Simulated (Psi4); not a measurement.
## SF2: geometry relaxation (part 1 of 4)

- system: SF2 (sulfur difluoride)
- method: HF/cc-pVQZ, RHF (Psi4 1.11)

The geometry comes from this level: PBE0-D4/def2-TZVP.

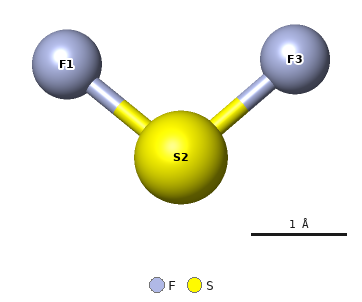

*The starting structure (ball-and-stick view, seen at a tilt; atoms are numbered from 1 in the order of the input).*

Bond lengths as drawn: F–S 1.59 Å.

**The input (f2s.py)**
```python
import psi4

psi4.set_memory('1600 MB')
psi4.set_num_threads(1)
psi4.set_output_file('run.log', False)

geom = psi4.geometry("""
0 1
F      0.440140     1.116450     0.365400
S     -0.601990     0.126530    -0.315250
F      0.161840    -1.242970    -0.050150
symmetry c1
""")

psi4.set_options(dict(puream=True, scf_type='df', g_convergence='gau_tight', geom_maxiter=50))

energy_value, wavefunction = psi4.optimize('scf/cc-pVQZ', molecule=geom, return_wfn=True)
print(f'scf/cc-pVQZ energy: {energy_value:.10f} Eh')
print(geom.to_string(dtype='xyz', units='Angstrom'))
```

Command:
```bash
python f2s.py
```

**Log**
```
-----------------------------------------

    			 OPTKING 3.0: for geometry optimizations

    			        with contributions from

    			-----------------------------------------

		 -- Optimization Parameters --
	GEOM_MAXITER                   =              50
	ALG_GEOM_MAXITER               =              50
	PRINT                          =               1
	OPT_TYPE                       =             MIN
	STEP_TYPE                      =             RFO
	PROGRAM                        =            PSI4
	STEEPEST_DESCENT_TYPE          =         OVERLAP
	CONJUGATE_GRADIENT_TYPE        =        FLETCHER
	OPT_COORDINATES                =        INTERNAL
	RFO_FOLLOW_ROOT                =           False
	RFO_ROOT                       =               0
	ACCEPT_SYMMETRY_BREAKING       =           False
	DYNAMIC_LVL                    =               0
	DYNAMIC_LVL_MAX                =               0
	IRC_STEP_SIZE                  =             0.2
	IRC_DIRECTION                  =         FORWARD
	IRC_POINTS                     =              20
	IRC_MODE                       =          NORMAL
	IRC_CONVERGENCE                =            -0.7
	INTRAFRAG_STEP_LIMIT           =             0.5
	INTRAFRAG_STEP_LIMIT_MIN       =           0.001
	INTRAFRAG_STEP_LIMIT_MAX       =             1.0
	INTERFRAG_STEP_LIMIT           =             0.5
	INTERFRAG_STEP_LIMIT_MIN       =           0.001
	INTERFRAG_STEP_LIMIT_MAX       =             1.0
	ENSURE_BT_CONVERGENCE          =           False
	SIMPLE_STEP_SCALING            =           False
	CONSECUTIVE_BACKSTEPS          =               0
	RFO_NORMALIZATION_MAX          =             100
	RSRFO_ALPHA_MAX                =     100000000.0
	PRINT_TRAJECTORY_XYZ_FILE      =           False
	WRITE_TRAJECTORY               =           False
	FROZEN_DISTANCE                =
	FROZEN_BEND                    =
gradient() will perform analytic gradient computation.

   => Loading Basis Set <=

    Name: CC-PVQZ
    Role: ORBITAL
    Keyword: BASIS

         ---------------------------------------------------------
                                   SCF
                              RHF Reference
                        1 Threads,   1525 MiB Core
         ---------------------------------------------------------

  ==> Geometry <==

    Molecular point group: c1
    Full point group: Cs

    Geometry (in Angstrom), charge = 0, multiplicity = 1:

       Center              X                  Y                   Z               Mass
    ------------   -----------------  -----------------  -----------------  -----------------
         F            0.687493677557     1.098210592864    -0.000000000000    18.998403162730
         S           -0.553444899360     0.103558686858     0.000000000000    31.972071174400
         F            0.243888795058    -1.272487645446     0.000000000000    18.998403162730

  Running in c1 symmetry.

  Rotational constants: A =      0.90318  B =      0.30508  C =      0.22805 [cm^-1]
  Rotational constants: A =  27076.60465  B =   9146.00370  C =   6836.68951 [MHz]
  Nuclear repulsion =  113.601141047721853

  Charge       = 0
  Multiplicity = 1
  Electrons    = 34
  Nalpha       = 17
  Nbeta        = 17

  ==> Algorithm <==

  SCF Algorithm Type is DF.
  DIIS enabled.
  MOM disabled.
  Fractional occupation disabled.
  Guess Type is SAD.
  Energy threshold   = 1.00e-08
  Density threshold  = 1.00e-08
  Integral threshold = 1.00e-12

  ==> Primary Basis <==

  Basis Set: CC-PVQZ
    Blend: CC-PVQZ
    Number of shells: 47
    Number of basis functions: 169
    Number of Cartesian functions: 214
    Spherical Harmonics?: true
    Max angular momentum: 4

   => Loading Basis Set <=

    Name: (CC-PVQZ AUX)
    Role: JKFIT
    Keyword: DF_BASIS_SCF

  ==> Integral Setup <==

  DFHelper Memory: AOs need 0.083 GiB; user supplied 1.118 GiB.
  SCF_SUBTYPE=INCORE selected. In-core MEM_DF algorithm will be used.
  Using in-core AOs.

  ==> MemDFJK: Density-Fitted J/K Matrices <==

    J tasked:                   Yes
    K tasked:                   Yes
    wK tasked:                   No
    Memory [MiB]:              1144
    Algorithm:                 Core
    Schwarz Cutoff:           1E-12
    Mask sparsity (%):       2.7730
    Fitting Condition:        1E-10

   => Auxiliary Basis Set <=

  Basis Set: (CC-PVQZ AUX)
    Blend: CC-PVQZ-JKFIT
    Number of shells: 96
    Number of basis functions: 360
    Number of Cartesian functions: 475
    Spherical Harmonics?: true
    Max angular momentum: 5

  Minimum eigenvalue in the overlap matrix is 6.7377193579E-04.
  Reciprocal condition number of the overlap matrix is 1.4112401494E-04.
    Using symmetric orthogonalization.

  ==> Pre-Iterations <==

  SCF Guess: Superposition of Atomic Densities via on-the-fly atomic UHF (no occupation information).

   -------------------------
    Irrep   Nso     Nmo
   -------------------------
     A        169     169
   -------------------------
    Total     169     169
   -------------------------

  ==> Iterations <==

 [-0.02491967  0.00466073 -0.00000000]
 [ 0.00891212 -0.02128499 -0.00000000]]
	   0.531269   0.000000   0.000000
	   0.000000   0.531279   0.000000
	   0.000000   0.000000   0.250000

	         Geometry (au)                                       Gradient (au)
   1.2991747636   2.0753172486  -0.0000000000		   0.0160075498   0.0166242550   0.0000000000
  -1.0458592853   0.1956975561   0.0000000000		  -0.0249196731   0.0046607336  -0.0000000000
   0.4608830277  -2.4046531479   0.0000000000		   0.0089121232  -0.0212849886  -0.0000000000

	        --- Internal Coordinate Step in ANG or DEG, aJ/ANG or AJ/DEG ---
	-------------------------------------------------------------------------------
	           Coordinate      Previous         Force          Change          New
	           ----------      --------        ------          ------        ------
	               R(1,2)       1.59037       -0.18857       -0.02270       1.56766
	               R(2,3)       1.59036       -0.18854       -0.02270       1.56766
	             B(1,2,3)      98.62365       -0.00068       -2.02049      96.60316
	-------------------------------------------------------------------------------

	                            ===> Fragment 1 <==

	 Z (Atomic Numbers)          Masses                          Geom
	       9.000000            18.998403          1.29057982  2.00883642 -0.00000000
	      16.000000            31.972071         -1.05329048  0.19709026  0.00000000
	       9.000000            18.998403          0.47690916 -2.33956503  0.00000000

	 - Coordinate -           - BOHR/RAD -       - ANG/DEG -
	 R(1,2)           =         2.962457           1.567665
	 R(2,3)           =         2.962454           1.567663
	 B(1,2,3)         =         1.686043          96.603163

	                                 ==> Convergence Check <==

	Measures of convergence in internal coordinates in au.

	Criteria marked as inactive (o), active & met (*), and active & unmet ( ).

	----------------------------------------------------------------------------------------------~
	   Step    Total Energy     Delta E     Max Force     RMS Force      Max Disp      RMS Disp   ~
	----------------------------------------------------------------------------------------------~
	  Convergence Criteria              o    1.50e-05 *    1.00e-05 *    6.00e-05 *    4.00e-05 *~
	----------------------------------------------------------------------------------------------~
	     1    -596.46456838   -5.96e+02 o    2.29e-02      1.94e-02      4.29e-02      4.05e-02    ~
	----------------------------------------------------------------------------------------------

 [-0.01043405  0.00195148 -0.00000000]
 [ 0.00452889 -0.00465108  0.00000000]]

 	   0.447316  -0.083939   0.027681
	  -0.083939   0.447355   0.027681
	   0.027681   0.027681   0.308892

	   0.447316  -0.083939   0.027681
	  -0.083939   0.447355   0.027681
	   0.027681   0.027681   0.308892

	         Geometry (au)                                       Gradient (au)
   1.2919577185   2.0085781856  -0.0000000000		   0.0059051630   0.0026995931   0.0000000000
  -1.0519125808   0.1968320273   0.0000000000		  -0.0104340545   0.0019514838  -0.0000000000
   0.4782870550  -2.3398232661   0.0000000000		   0.0045288915  -0.0046510768   0.0000000000

	Current energy:      -596.4659268620
	Energy change for the previous step:
		Actual       :        -0.0013584810
		Projected    :        -0.0011385466

	        --- Internal Coordinate Step in ANG or DEG, aJ/ANG or AJ/DEG ---
	-------------------------------------------------------------------------------
	           Coordinate      Previous         Force          Change          New
	           ----------      --------        ------          ------        ------
	               R(1,2)       1.56766       -0.05209       -0.00990       1.55776
	               R(2,3)       1.56766       -0.05208       -0.00990       1.55776
	             B(1,2,3)      96.60316        0.00033        1.00196      97.60512
	-------------------------------------------------------------------------------

	                            ===> Fragment 1 <==

	 Z (Atomic Numbers)          Masses                          Geom
	       9.000000            18.998403          1.28212057  2.01353612 -0.00000000
	      16.000000            31.972071         -1.03111205  0.19294117  0.00000000
	       9.000000            18.998403          0.46732367 -2.34089034  0.00000000

	 - Coordinate -           - BOHR/RAD -       - ANG/DEG -
	 R(1,2)           =         2.943741           1.557761
	 R(2,3)           =         2.943741           1.557761
	 B(1,2,3)         =         1.703531          97.605123

	                                 ==> Convergence Check <==

	Measures of convergence in internal coordinates in au.

	Criteria marked as inactive (o), active & met (*), and active & unmet ( ).

	----------------------------------------------------------------------------------------------
	   Step    Total Energy     Delta E     Max Force     RMS Force      Max Disp      RMS Disp
	----------------------------------------------------------------------------------------------
	  Convergence Criteria              o    1.50e-05 *    1.00e-05 *    6.00e-05 *    4.00e-05 *
	----------------------------------------------------------------------------------------------
	     2    -596.46592686   -1.36e-03 o    6.32e-03      5.75e-03      1.87e-02      1.83e-02    ~
	----------------------------------------------------------------------------------------------

 [ 0.00203756 -0.00038124  0.00000000]
 [-0.00092837  0.00067372 -0.00000000]]

 	   0.458136  -0.073119   0.012222
	  -0.073119   0.458174   0.012223
	   0.012222   0.012223   0.340195

	   0.458136  -0.073119   0.012222
	  -0.073119   0.458174   0.012223
	   0.012222   0.012223   0.340195

	         Geometry (au)                                       Gradient (au)
   1.2782637227   2.0142575634  -0.0000000000		  -0.0011091932  -0.0002924835   0.0000000000
  -1.0349688932   0.1936626160   0.0000000000		   0.0020375648  -0.0003812380   0.0000000000
   0.4634668235  -2.3401688986   0.0000000000		  -0.0009283716   0.0006737214  -0.0000000000

	Current energy:      -596.4660533069
	Energy change for the previous step:
		Actual       :        -0.0001264450
		Projected    :        -0.0001565411

	        --- Internal Coordinate Step in ANG or DEG, aJ/ANG or AJ/DEG ---
	-------------------------------------------------------------------------------
	           Coordinate      Previous         Force          Change          New
	           ----------      --------        ------          ------        ------
	               R(1,2)       1.55776        0.00867        0.00152       1.55928
	               R(2,3)       1.55776        0.00867        0.00152       1.55928
	             B(1,2,3)      97.60512       -0.00010       -0.23794      97.36718
	-------------------------------------------------------------------------------

	                            ===> Fragment 1 <==

	 Z (Atomic Numbers)          Masses                          Geom
	       9.000000            18.998403          1.28004360  2.01201311 -0.00000000
	      16.000000            31.972071         -1.03921970  0.19445792  0.00000000
	       9.000000            18.998403          0.46593776 -2.33871975  0.00000000

	 - Coordinate -           - BOHR/RAD -       - ANG/DEG -
	 R(1,2)           =         2.946606           1.559277
	 R(2,3)           =         2.946606           1.559277
	 B(1,2,3)         =         1.699378          97.367178

	                                 ==> Convergence Check <==

	Measures of convergence in internal coordinates in au.

	Criteria marked as inactive (o), active & met (*), and active & unmet ( ).

	----------------------------------------------------------------------------------------------
	   Step    Total Energy     Delta E     Max Force     RMS Force      Max Disp      RMS Disp
	----------------------------------------------------------------------------------------------
	  Convergence Criteria              o    1.50e-05 *    1.00e-05 *    6.00e-05 *    4.00e-05 *
	----------------------------------------------------------------------------------------------
	     3    -596.46605331   -1.26e-04 o    1.34e-03      1.16e-03      4.15e-03      3.35e-03    ~
	----------------------------------------------------------------------------------------------

 [-0.00013729  0.00002564 -0.00000000]
 [ 0.00006032 -0.00005720  0.00000000]]

 	   0.457538  -0.073716   0.011769
	  -0.073716   0.457578   0.011769
	   0.011769   0.011769   0.345665

	   0.457538  -0.073716   0.011769
	  -0.073716   0.457578   0.011769
	   0.011769   0.011769   0.345665

	         Geometry (au)                                       Gradient (au)
   1.2808317855   2.0118656440  -0.0000000000		   0.0000769703   0.0000315586   0.0000000000
  -1.0384315137   0.1943104583   0.0000000000		  -0.0001372917   0.0000256444  -0.0000000000
   0.4667259425  -2.3388672215   0.0000000000		   0.0000603213  -0.0000572030   0.0000000000

	Current energy:      -596.4660587392
	Energy change for the previous step:
		Actual       :        -0.0000054323
		Projected    :        -0.0000058039

	        --- Internal Coordinate Step in ANG or DEG, aJ/ANG or AJ/DEG ---
	-------------------------------------------------------------------------------
	           Coordinate      Previous         Force          Change          New
	           ----------      --------        ------          ------        ------
	               R(1,2)       1.55928       -0.00066       -0.00011       1.55916
	               R(2,3)       1.55928       -0.00066       -0.00011       1.55916
	             B(1,2,3)      97.36718        0.00001        0.01189      97.37907
	-------------------------------------------------------------------------------

	                            ===> Fragment 1 <==

	 Z (Atomic Numbers)          Masses                          Geom
	       9.000000            18.998403          1.28071748  2.01192827 -0.00000000
	      16.000000            31.972071         -1.03818802  0.19426494  0.00000000
	       9.000000            18.998403          0.46659676 -2.33888433  0.00000000

	 - Coordinate -           - BOHR/RAD -       - ANG/DEG -
	 R(1,2)           =         2.946391           1.559163
	 R(2,3)           =         2.946391           1.559163
	 B(1,2,3)         =         1.699585          97.379073

	                                 ==> Convergence Check <==

	Measures of convergence in internal coordinates in au.

	Criteria marked as inactive (o), active & met (*), and active & unmet ( ).

	----------------------------------------------------------------------------------------------
	   Step    Total Energy     Delta E     Max Force     RMS Force      Max Disp      RMS Disp
	----------------------------------------------------------------------------------------------
	  Convergence Criteria              o    1.50e-05 *    1.00e-05 *    6.00e-05 *    4.00e-05 *
	----------------------------------------------------------------------------------------------
	     4    -596.46605874   -5.43e-06 o    8.00e-05      7.58e-05      2.15e-04      2.12e-04    ~
	----------------------------------------------------------------------------------------------

:10:01:35,73 INFO     [psi4.driver.driver:647] Return gradient(): -596.4660587618503
:10:01:35,74 INFO     [psi4.driver.driver:648] [[-0.00000523 -0.00000348 -0.00000000]
 [ 0.00000886 -0.00000167  0.00000000]
 [-0.00000363  0.00000515 -0.00000000]]
:10:01:35,78 INFO     [psi4.optking.history:270] 	Performing BFGS update.
:10:01:35,78 INFO     [psi4.optking.history:281] 	Using 4 previous steps for update.
:10:01:35,78 WARNING  [psi4.optking.history:298] 	Denominators (dg)(dq) or (dq)(dq) are very small.
:10:01:35,78 WARNING  [psi4.optking.history:299] 	Skipping Hessian update for step 4.
:10:01:35,79 INFO     [psi4.optking.history:318] 	Steps to be used in Hessian update:  3 2 1
```

Run time: the Psi4 run behind this (3 atoms in its input) took 20 s (wall time) on one thread of Intel Xeon Platinum 8488C (Sapphire Rapids). The host was shared with other jobs, which can slow a run.
